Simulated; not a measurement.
# SrTeSe4 (built on the sites of a database entry of SrSO4): following an unstable mode

Wanted: the energy along a soft mode of SrTeSe4 (built on the sites of a database entry of SrSO4) and the structure at the end.

Calculated with an electronic-structure code; DFT PBEsol, scalar-relativistic, plane waves, PAW.

The structure was built from a prototype and need not be the compound's stable phase.

**1. Starting point**

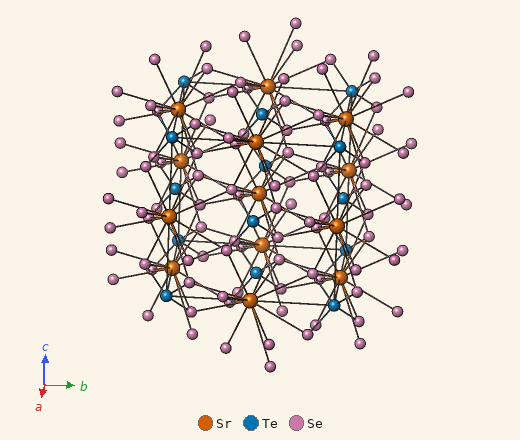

Start, viewed slightly off an axis; strontium orange, tellurium blue, selenium pink. This picture shows the conventional cell, with its axes. Some periodic images of atoms are drawn too.

**2. The dispersion**

The cell comes from relaxations at this level that are not shown. Stability and thermal properties need the whole zone. Linear response on a 2×2×2 q mesh gives force constants as far as a supercell of that size would.

input.yaml reads:

```yaml
crystal:
  lattice:
    - [0.0, 5.0184205995, 5.0184205995]
    - [5.0184205995, 0.0, 5.0184205995]
    - [5.0184205995, 5.0184205995, 0.0]
  atoms:
    - { symbol: Sr, position: [0.5, 0.5, 0.5] }
    - { symbol: Te, position: [0.0, 0.0, 0.0] }
    - { symbol: Se, position: [0.8574277345, 0.8574277345, 0.8574277345] }
    - { symbol: Se, position: [0.4277167966, 0.8574277345, 0.8574277345] }
    - { symbol: Se, position: [0.8574277345, 0.4277167966, 0.8574277345] }
    - { symbol: Se, position: [0.8574277345, 0.8574277345, 0.4277167966] }
kpoints:
  mp_grid: { grid: [6, 6, 6] }
hamiltonian:
  xc: pbesol
scf:
  occupations: { method: methfessel_paxton, width: 0.2 }
output:
  eigenvalues: true
phonons:
  method: dfpt
  qmesh: [2, 2, 2]
  temperatures: { t_max: 1000, t_step: 50 }
  qpath:
    path:
      - [[0.0, 0.0, 0.0], [-0.5, -0.5, 0.0], [-0.375, -0.375, 0.25]]
      - [[-0.375, 0.0, 0.375], [0.0, 0.0, 0.0], [0.0, 0.0, 0.5], [-0.5, -0.25, 0.25], [-0.5, -0.5, 0.0]]
    npoints: 10
```

The run is started by

```bash
dft run input.yaml --threads 8 --pin off --max-ram 14336MiB --backend cpu --events-out ev --progress --plain --runs-dir out
```

Numbers of over 12 decimals in the logs are rounded to 6 here.

The log of the run:

```text
Warning: phonons: the dynamical matrix that this run interpolates holds no multipole term above the dipole-dipole one, and a site of this crystal is no centre of inversion, so its interpolated transverse optical and acoustic branches and sound speeds can stay off near Gamma, and the density of states and the thermodynamics with them. What a run solves at a wave vector of phonons.qpoints, Gamma apart, where the deck admits one, is free of this, and under fd what a larger phonons.supercell samples
Engine: dft, x86_64-unknown-linux-gnu
Pseudopotentials: kind: paw
Pseudopotential: Sr, paw, valence charge 10, recommended cutoff 420 eV (normal), Sr.paw
Pseudopotential: Te, paw, valence charge 16, recommended cutoff 420 eV (normal), Te.paw
Pseudopotential: Se, paw, valence charge 16, recommended cutoff 420 eV (normal), Se.paw
Functional definition: PBEsol
  exchange = pbesol_x
  correlation = pbesol_c
Crystal: 6 atoms, lattice volume = 252.773 Å³
Basis set: ecut = 420 eV, 4957 PW (Γ), exchange–correlation on 96×96×96 points (8 copies of the dense FFT grid, shifted against one another)
Bands: 54, of which v1, the nominal top of the filled ones, is band 45 counted from 1 (44 counted from 0)
Symmetry: 24 space group operations
k-points: 16 of 216 (time reversal used)
Non-local potential: Sr, projectors of the file, l = 0: 3, l = 1: 2, l = 2: 2
Non-local potential: Te, projectors of the file, l = 0: 2, l = 1: 2, l = 2: 2, l = 3: 2
Non-local potential: Se, projectors of the file, l = 0: 2, l = 1: 2, l = 2: 3, l = 3: 1
PAW form: soft (Blöchl's): semilocal exchange-correlation on the pseudo side does not see the compensation charge
PAW frozen core: Sr, regenerated for the run's functional, and the local potential with it (the file was generated under x = pbe(κ = 0.804, μ = 0.219515), c = pbe(β = 0.066725))
PAW frozen core: Te, regenerated for the run's functional, and the local potential with it (the file was generated under x = pbe(κ = 0.804, μ = 0.219515), c = pbe(β = 0.066725))
PAW frozen core: Se, regenerated for the run's functional, and the local potential with it (the file was generated under x = pbe(κ = 0.804, μ = 0.219515), c = pbe(β = 0.066725))
PAW one-centre angular grid: Sr, 110 points (default); XC on 64 Gauss nodes
PAW one-centre angular grid: Te, 590 points (default); XC on 64 Gauss nodes
PAW one-centre angular grid: Se, 590 points (default); XC on 64 Gauss nodes
Initial density: superposition of atomic densities (neutral atoms: chi_scale 0, normalization atom), corrected by the library's trained network
Initial wavefunctions: pseudopotential atomic-orbital guess
Functional: x = pbesol(κ = 0.804, μ = 0.123457), c = pbesol(β = 0.046)
SCF iter   1: F=—  HF=-32090.550624 eV  |F-HF|=—  |Δ(HF+E_count)|=         —  Δρ=3.02e-3  dr2=4.42e-2  ethr=1.77e-3  ⟨swp⟩=7.1  Hψ=3512  notcnv=0
preconditioner: auto → LDOS  [metal: Δε(μ)=0.050 eV  Ē_g=8.153 eV  σ=0.200 eV  W_gap=0.20  n_scr=58 (ndim 8)  ℏωp=13.2 eV  f_vac=0.266  D(μ)=4.56/eV (n_scr^D=26)  β→1.0]
SCF iter   2: F=—  HF=-32090.549242 eV  |F-HF|=—  |Δ(HF+E_count)|=   1.38e-3  S|Δr|=    0.00e0  Δρ=1.35e-3  dr2=1.11e-2  ethr=4.91e-5  ⟨swp⟩=2.0  Hψ=1315  notcnv=0  defer=1
SCF iter   3: F=—  HF=-32090.546277 eV  |F-HF|=—  |Δ(HF+E_count)|=   2.97e-3  S|Δr|=    0.00e0  Δρ=2.62e-4  dr2=2.64e-4  ethr=1.23e-5  ⟨swp⟩=2.0  Hψ=1159  notcnv=0  defer=1
SCF iter   4: F=—  HF=-32090.546300 eV  |F-HF|=—  |Δ(HF+E_count)|=   2.39e-5  S|Δr|=    0.00e0  Δρ=1.08e-4  dr2=5.38e-5  ethr=2.94e-7  ⟨swp⟩=2.0  Hψ=1082  notcnv=0  defer=1
SCF iter   5: F=—  HF=-32090.546323 eV  |F-HF|=—  |Δ(HF+E_count)|=   2.28e-5  S|Δr|=    0.00e0  Δρ=3.30e-5  dr2=2.91e-6  ethr=5.98e-8  ⟨swp⟩=2.0  Hψ=1057  notcnv=0  defer=1
SCF iter   6: F=—  HF=-32090.546232 eV  |F-HF|=—  |Δ(HF+E_count)|=   9.08e-5  S|Δr|=    0.00e0  Δρ=1.20e-5  dr2=3.33e-7  ethr=3.23e-9  ⟨swp⟩=2.0  Hψ=1184  notcnv=0  defer=1
SCF iter   7: F=—  HF=-32090.546233 eV  |F-HF|=—  |Δ(HF+E_count)|=   1.85e-7  S|Δr|=    0.00e0  Δρ=1.94e-6  dr2=1.70e-8  ethr=3.70e-10  ⟨swp⟩=2.0  Hψ=1165  notcnv=0  defer=1
SCF iter   8: F=—  HF=-32090.546233 eV  |F-HF|=—  |Δ(HF+E_count)|=   3.42e-9  S|Δr|=    0.00e0  Δρ=2.77e-7  dr2=2.22e-10  ethr=1.89e-11  ⟨swp⟩=3.0  Hψ=1669  notcnv=0  defer=1
SCF iter   9: F=—  HF=-32090.546233 eV  |F-HF|=—  |Δ(HF+E_count)|=  1.09e-10  S|Δr|=    0.00e0  Δρ=8.81e-8  dr2=1.15e-11  ethr=1.00e-12  ⟨swp⟩=3.0  Hψ=1642  notcnv=0  defer=1
SCF iter  10: F=-32090.546233 eV  HF=-32090.546233 eV  |F-HF|=0.00e0  |Δ(HF+E_count)|=  4.37e-11  S|Δr|=    0.00e0  Δρ=2.19e-8  dr2=1.25e-12  ethr=1.00e-12  ⟨swp⟩=12.5  Hψ=4760  notcnv=0
SCF 1 converged in 10 iterations: F = -32090.546233 eV  dr2 = 1.25e-12
  greatest PAW one-centre occupation: 1.000 electrons in one spin orbital (limit 2), on the Se atom at site 2 (counted from 0), in its partial waves of l = 2
Initial density: read from a saved state, or passed on in memory by an earlier SCF of this step, an earlier step, the calling program or the single point that the run made first
[...]
SCF iter   1: F=—  HF=-32090.546308 eV  |F-HF|=—  |Δ(HF+E_count)|=         —  Δρ=2.82e-6  dr2=1.52e-8  ethr=1.59e-6  ⟨swp⟩=3.0  Hψ=5368  notcnv=0
eigensolver tolerance schedule: the retry pair's looser diagonalisation over-reported the residual by 94314.76 of it (diagonalisation noise at an unbounded share of the residual, at the tolerance the schedule requests for it); recorded, not acted on — ethr = c·dr2/N_el stays at c = 1.0e-1
preconditioner: auto → LDOS  [metal: Δε(μ)=0.067 eV  Ē_g=8.070 eV  σ=0.200 eV  W_gap=0.27  n_scr=58 (ndim 8)  ℏωp=13.2 eV  f_vac=0.267  D(μ)=4.64/eV (n_scr^D=26)  β→1.0]
SCF iter   2: F=—  HF=-32090.546233 eV  |F-HF|=—  |Δ(HF+E_count)|=   7.53e-5  S|Δr|=    0.00e0  Δρ=3.30e-6  dr2=2.01e-8  ethr=1.69e-11  ⟨swp⟩=5.2  Hψ=3239  notcnv=0
SCF iter   3: F=—  HF=-32090.546233 eV  |F-HF|=—  |Δ(HF+E_count)|=   6.09e-9  S|Δr|=    0.00e0  Δρ=1.46e-6  dr2=4.03e-9  ethr=1.69e-11  ⟨swp⟩=2.1  Hψ=1259  notcnv=0
SCF iter   4: F=—  HF=-32090.546233 eV  |F-HF|=—  |Δ(HF+E_count)|=  2.76e-10  S|Δr|=    0.00e0  Δρ=1.08e-6  dr2=2.27e-9  ethr=4.48e-12  ⟨swp⟩=1.0  Hψ=864  notcnv=0
SCF iter   5: F=—  HF=-32090.546233 eV  |F-HF|=—  |Δ(HF+E_count)|=  2.36e-10  S|Δr|=    0.00e0  Δρ=8.12e-7  dr2=1.26e-9  ethr=2.52e-12  ⟨swp⟩=1.0  Hψ=864  notcnv=0
SCF iter   6: F=—  HF=-32090.546233 eV  |F-HF|=—  |Δ(HF+E_count)|=  1.16e-10  S|Δr|=    0.00e0  Δρ=6.05e-7  dr2=7.09e-10  ethr=1.40e-12  ⟨swp⟩=1.0  Hψ=864  notcnv=0
SCF iter   7: F=—  HF=-32090.546233 eV  |F-HF|=—  |Δ(HF+E_count)|=  1.09e-10  S|Δr|=    0.00e0  Δρ=3.35e-7  dr2=2.07e-10  ethr=1.00e-12  ⟨swp⟩=1.0  Hψ=864  notcnv=0
SCF iter   8: F=—  HF=-32090.546233 eV  |F-HF|=—  |Δ(HF+E_count)|=  1.46e-11  S|Δr|=    0.00e0  Δρ=3.52e-7  dr2=2.32e-10  ethr=1.00e-12  ⟨swp⟩=1.0  Hψ=864  notcnv=0
SCF iter   9: F=—  HF=-32090.546233 eV  |F-HF|=—  |Δ(HF+E_count)|=    0.00e0  S|Δr|=    0.00e0  Δρ=3.43e-7  dr2=2.22e-10  ethr=1.00e-12  ⟨swp⟩=1.0  Hψ=864  notcnv=0
SCF iter  10: F=-32090.546233 eV  HF=-32090.546233 eV  |F-HF|=1.09e-11  |Δ(HF+E_count)|=  4.73e-11  S|Δr|=    0.00e0  Δρ=2.40e-8  dr2=1.32e-12  ethr=1.00e-12  ⟨swp⟩=3.0  Hψ=2274  notcnv=0
SCF 2 converged in 10 iterations: F = -32090.546233 eV  dr2 = 1.32e-12
  greatest PAW one-centre occupation: 1.000 electrons in one spin orbital (limit 2), on the Se atom at site 4 (counted from 0), in its partial waves of l = 2
phonons: the bands overlap, so this run is a metal and interpolates without the dipole-dipole term. If the crystal is really an insulator or semiconductor, its LO-TO splitting is missing
NSCF: frozen V_eff on 16 k-points
NSCF: frozen V_eff on 68 k-points
DFPT response loops at q = (0, 0, 0) (fractional): preconditioner auto → none (partly filled bands, converged f_vac=0.267); β = 0.50; Broyden in place of MSR1
NSCF: frozen V_eff on 224 k-points
DFPT response loops at q = (0, 0, -0.5) (fractional): mixed as the last ones told, above
NSCF: frozen V_eff on 224 k-points
DFPT response loops at q = (0, -0.5, -0.5) (fractional): mixed as the last ones told, above
SCF converged after 10 iterations
Stability not checked: this state was not tested for a lower state beside it, because cold or Methfessel-Paxton smearing, or corrected tetrahedra, fill the levels in a way that the test cannot read (fill_not_monotonic; see scf.lower_state_search)
Free energy (F): -32090.546233 eV
Harris-Foulkes:  -32090.546233 eV  (|F-HF|=0.00e0)
Internal energy: -32090.537119 eV  (E = F + TS)
E sigma→0 (E₀):  -32090.543954 eV
Entropy (-TS):   -0.009114 eV (-1.519 meV/atom)
Fermi energy:    4.306042 eV
Step filling:    the computed levels leave a gap of 0.0061 eV = 0.0 smearing widths at the electron count; against every level under it full and every level over it empty, smearing changes F+E_penalty+E_count by -0.618 meV and its σ→0 estimate by +1.660 meV
--- Per-component energies (eV) ---
  E_band       = -2259.706931
  E_kinetic    = 894.286048
  E_local      = -16592.525431  (includes V_loc(G=0)·N_el)
  E_nonlocal   = -2474.360312
  E_hartree    = 8059.409081
  E_xc         = -705.275578
  E_vxc        = -653.678515  (∫ρ·V_xc dr)
  E_paw        = -14701.262480  (= ΣΔE_a)
  E_vpaw       = 447.755748  (= ΣTr[D̂ρ^β])
  E_aug_tail   = -0.002588  (compensation charges beyond the density's cutoff)
  E_ewald      = -6575.348823
  E_core_change = 4.542964  (= ΣΔE_core)
  E_smearing   = -0.009114  (= −TS)
  E_closure    = 0.000000  (closes the sum)
  Σ components = -32090.546233   (vs F -32090.546233, Δ=0.00e0)
--- Band table (eV; the first three rows and the last of 16) ---
  k-point 0: bands = [... 41 lower, 3.2477, 3.2477, 4.3696, 4.3696, 4.3696, 4.9996, 6.3293, 6.3293, ... 5 higher]
  k-point 1: bands = [... 41 lower, 3.0966, 3.5702, 4.1347, 4.1347, 4.3728, 5.3072, 6.5270, 6.6360, ... 5 higher]
  k-point 2: bands = [... 41 lower, 2.6603, 3.9014, 3.9014, 4.0404, 4.3793, 5.6688, 6.6849, 6.9445, ... 5 higher]
  k-point 15: bands = [... 41 lower, 2.6260, 3.3217, 3.5772, 3.7625, 5.9389, 6.2702, 6.6031, 6.8695, ... 5 higher]
--- Phonons (Γ-DFPT): 3 representative perturbations + reference (Σ response iterations 10) ---
  ASR residual: 6.023e-5 → 0.000e0 eV/Å²; symmetrization residual: 3.129e-5 eV/Å²
  ASR residual per site (eV/Å²): 2.89e-5 2.40e-5 6.02e-5 6.02e-5 6.02e-5 6.02e-5
  Γ frequencies (cm⁻¹): -121.59 -121.59 -121.59 -79.20 -79.20 -79.20 -30.37 -30.37 0.00 0.00 0.00 51.52 51.52 51.52 183.52 218.49 218.49 218.49
--- Phonons (arbitrary-q DFPT): 3 irreducible q on the 2×2×2 mesh ---
  q = [0.0000, 0.0000, 0.0000] (star 1, of the zone-centre solve; hermiticity 4.95e-6, symmetrization 7.52e-12): -121.59 -121.59 -121.59 -79.20 -79.20 -79.20 -30.37 -30.37 -0.00 -0.00 0.00 51.52 51.52 51.52 183.52 218.49 218.49 218.49
  q = [0.0000, 0.0000, -0.5000] (star 4, 5 solved perturbations in 384 linear systems a pass and spin channel, the states on 112 of 216 k-point pairs; hermiticity 2.67e-6, symmetrization 1.05e-6): -119.90 -102.08 -102.08 -78.84 -78.84 -59.17 -53.71 -53.71 28.63 28.63 29.48 56.65 56.65 100.12 179.52 221.46 221.46 231.96
  q = [0.0000, -0.5000, -0.5000] (star 3, 6 solved perturbations in 332 linear systems a pass and spin channel, the states on 112 of 216 k-point pairs; hermiticity 6.67e-6, symmetrization 3.34e-6): -104.68 -104.68 -95.30 -77.64 -77.62 -77.62 -62.55 -27.12 10.30 10.30 37.99 62.80 62.80 106.19 170.64 216.43 230.62 230.62
  sum rule: each row above includes the acoustic sum rule's correction from the zone centre's row sums; it moved no ω² by more than (0.63 cm⁻¹)²
  mesh force constants: q→R imaginary residual 3.07e-17; ASR residual 6.023e-5 → 0.000e0 eV/Å²; symmetrization residual 5.329e-15 eV/Å²
  interpolated dispersion: 62 rows × 18 modes
  density of states and harmonic sums: on the 12×12×12 q-mesh, interpolated from the force constants of a 2×2×2 supercell (no non-analytic term)
  largest difference from the sums on the solved wave vectors: F 2.50e-2 eV, S 2.80e-5 and C_V 1.94e-6 eV/K
  zero-point energy: 0.070454 eV/cell   skipped modes (ω ≤ 0): 601, of them read as no rigid motion or as one in doubt: 598 (8.351e0 modes/cell left out, lowest -121.59 cm⁻¹)   left out of the sums: 4.64e-1 of the cell's modes: C_V's classical limit lies that fraction below 3 k_B per atom; for a crystal, a wire or a layer, F and S can be off by more, and a phonons.interpolated_qmesh denser along its periods is the remedy for the sampling
```

The job ended after 2.1 min (8 threads of Intel Xeon Platinum 8488C (Sapphire Rapids), shared host; peak memory 3.9 GiB; 15 min of CPU time).

Numbers from this step:

```
volume per atom                                         : 42.13 Å³
gap on the k-mesh                                       : 0 eV
sum-rule residual before enforcement                    : 6.02e-5 eV/Å²
lowest frequency on the path                            : -121.6 cm⁻¹
point group                                             : -43m
highest frequency on the path or at a solved wavevector : 232.4 cm⁻¹
highest optical mode at the zone centre (no LO-TO term) : 218.5 cm⁻¹
lowest optical zone-centre mode                         : -121.6 cm⁻¹
lowest mode on the q mesh (acoustic modes at Γ apart)   : -121.6 cm⁻¹
```

Frequencies (cm⁻¹) solved at each irreducible wavevector; negative means imaginary. Frequencies by wavevector, by row:

| q in reciprocal lattice units | star | mode 1 | mode 2 | mode 3 | mode 4 | mode 16 | mode 17 | mode 18 |
| --- | --- | --- | --- | --- | --- | --- | --- | --- |
| 0 0 0 | 1 | -121.6 | -121.6 | -121.6 | -79.2 | 218.5 | 218.5 | 218.5 |
| 0 0 -0.5 | 4 | -119.9 | -102.1 | -102.1 | -78.8 | 221.5 | 221.5 | 232 |
| 0 -0.5 -0.5 | 3 | -104.7 | -104.7 | -95.3 | -77.6 | 216.4 | 230.6 | 230.6 |

Interpolated from a 2×2×2 q mesh. Phonon branches along the path, in cm⁻¹:

| point | branch 1 | branch 2 | branch 3 | branch 4 | branch 15 | branch 16 | branch 17 | branch 18 |
| --- | --- | --- | --- | --- | --- | --- | --- | --- |
| Γ | -122 | -122 | -122 | -79 | 184 | 218 | 218 | 218 |
| X | -105 | -105 | -95 | -78 | 171 | 216 | 231 | 231 |
| U | -108 | -102 | -98 | -80 | 173 | 219 | 227 | 232 |
| jump to K | -108 | -102 | -98 | -80 | 173 | 219 | 227 | 232 |
| Γ | -122 | -122 | -122 | -79 | 184 | 218 | 218 | 218 |
| L | -120 | -102 | -102 | -79 | 180 | 222 | 222 | 232 |
| W | -106 | -104 | -97 | -80 | 172 | 219 | 229 | 230 |
| X | -105 | -105 | -95 | -78 | 171 | 216 | 231 | 231 |

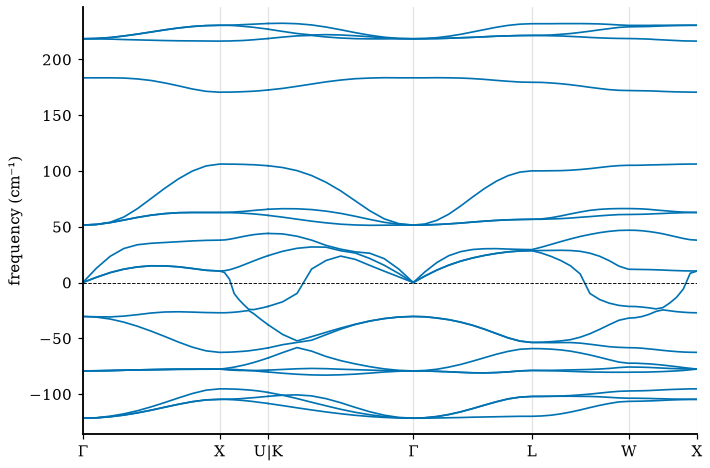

Phonon branches along the path.

Symmetry leaves 3 wavevectors to solve. The lowest mode among them, the acoustic zeros apart, lies at Γ and is imaginary, 121.6i cm⁻¹, so the energy falls along it.

**3. The mode frozen in, largest atomic shift 0 Å**

The mode followed lies at q = (0, 0, -0.5) with frequency 119.9i cm⁻¹, one of the unstable modes though not the softest. At small amplitude the distorted cell has space group no. 161 by a symmetry search on the positions. The undistorted cell that holds it gives the zero of energy on the same k mesh.

System of this step: SrTeSe4 (built on the sites of a database entry of SrSO4). It takes space group F-43m (No. 216, cubic). Conventional cell: a = 10.037 Å, b = 10.037 Å, c = 10.037 Å, α = 90.00°, β = 90.00°, γ = 90.00°. Nearest to Sr lie 12 Se at 4.12 Å. Te has 4 Se at 2.48 Å nearest. Nearest to Se lie 1 Te at 2.48 Å and 3 Sr at 4.12 Å. Se has 1 Te at 2.48 Å and 3 Sr at 4.12 Å nearest. Farther neighbours and most contacts between anions are not listed.

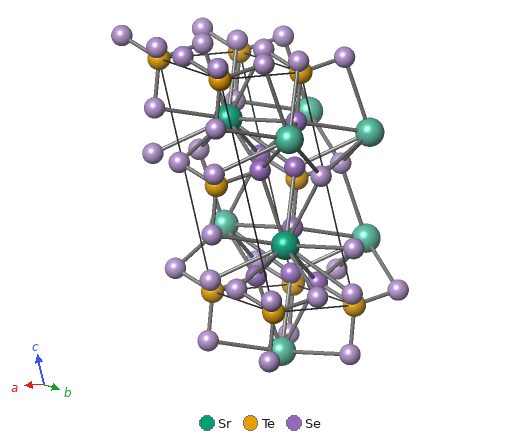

The cell of this step (strontium teal, tellurium orange, selenium purple). Some periodic images of atoms are drawn too.

input.yaml reads:

```yaml
crystal:
  lattice:
    - [0.0, 5.0184205995, 5.0184205995]
    - [-5.0184205995, 5.0184205995, 0.0]
    - [-5.0184205995, -5.0184205995, 10.036841199]
  atoms:
    - { symbol: Sr, position: [0.5, 0.25, 0.75] }
    - { symbol: Sr, position: [0.5, 0.75, 0.25] }
    - { symbol: Te, position: [0.0, 0.5, 0.5] }
    - { symbol: Te, position: [0.0, 1.0, 0.0] }
    - { symbol: Se, position: [0.5722832034, 0.7138583983, 0.5712861328] }
    - { symbol: Se, position: [0.5722832034, 0.2138583983, 0.0712861328] }
    - { symbol: Se, position: [0.1425722655, 0.7138583983, 0.5712861328] }
    - { symbol: Se, position: [0.1425722655, 0.2138583983, 0.0712861328] }
    - { symbol: Se, position: [0.1425722655, 0.1435693362, 0.5712861328] }
    - { symbol: Se, position: [0.1425722655, 0.6435693362, 0.0712861328] }
    - { symbol: Se, position: [0.1425722655, 0.9287138672, 0.7861416017] }
    - { symbol: Se, position: [0.1425722655, 0.4287138672, 0.2861416017] }
kpoints:
  mp_grid: { grid: [6, 6, 6] }
hamiltonian:
  xc: pbesol
scf:
  occupations: { method: methfessel_paxton, width: 0.2 }
output:
  forces: true
  stress: true
  eigenvalues: true
```

The log of the run:

```text
[...]
Crystal: 12 atoms, lattice volume = 505.547 Å³
Basis set: ecut = 420 eV, 9897 PW (Γ), exchange–correlation on 96×96×180 points (8 copies of the dense FFT grid, shifted against one another)
Bands: 108, of which v1, the nominal top of the filled ones, is band 90 counted from 1 (89 counted from 0)
Symmetry: 12 space group operations
[...]
k-point 0: bands = [... 86 lower, 3.8401, 4.2668, 4.3677, 4.3680, 4.3680, 4.3806, 4.9994, 5.8446, ... 14 higher]
  k-point 1: bands = [... 86 lower, 3.8539, 4.2056, 4.2926, 4.2926, 4.3685, 4.3797, 5.0966, 5.7913, ... 14 higher]
  k-point 2: bands = [... 86 lower, 3.8997, 4.0383, 4.1331, 4.1331, 4.3709, 4.3773, 5.3068, 5.6684, ... 14 higher]
  k-point 31: bands = [... 86 lower, 3.4937, 3.4937, 4.0128, 4.0128, 5.5682, 5.5682, 6.1662, 6.1662, ... 14 higher]
[key lines of the parts left out:]
SCF converged after 7 iterations
Free energy (F): -64181.094809 eV
Fermi energy:    4.301608 eV
P = ⅓ Tr σ = -0.0085 GPa (-0.085 kbar)
```

It took 11 s on 8 threads; peak memory 2.9 GiB; 80 s of CPU time.

This step gave:

```yaml
pressure: -0.008465 GPa
energy_from_the_undistorted_cell: 0 meV/atom
```

The run ends at a pressure of -0.01 GPa, with forces up to 0.0026 eV/Å.

[end of part 1 of 3]

[Logs are printed without paths, hosts, clocks, repeated set-up lines and the standing remarks that a program may print on its own settings, such as how far it seeks lower states.]

[Hosts, paths, dates, database ids (printed as entryN), source tags and the programs' standing remarks are cut or masked in the printed files.]
